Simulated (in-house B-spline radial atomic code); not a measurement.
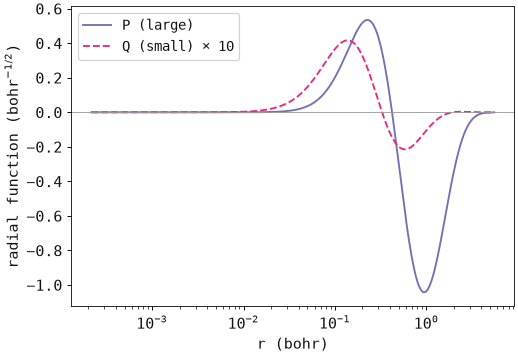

System: the neptunium ion Np⁸⁺, configuration [Xe] 4f14 5d10 5f1 6s2 6p4 (open shells shared over both j by 2j + 1). Level of theory: Dirac-Coulomb BHandHLYP, spherical density, exact exchange averaged over the configuration, Fermi nucleus, basis-set limit. Computed with an in-house B-spline radial code.

The plot shows the large and small radial components of one occupied spinor.

Question: Which spinor (n, l, j) is it?

Answer: It is 5f5/2. The spinor has κ = 3: the large component has l = 3 and 1 radial node (r = 0.423 bohr), the small one has l = 2. The small component carries 0.045 % of the norm; ⟨r⟩ = 1.12 bohr and the eigenvalue is −109.9 eV. The nodes of P give n − l − 1 and its extent picks the shell; Q has as many nodes as P for κ < 0 and one more for κ > 0.

The run behind this took 3.9 s of wall time on one thread (processor not recorded).
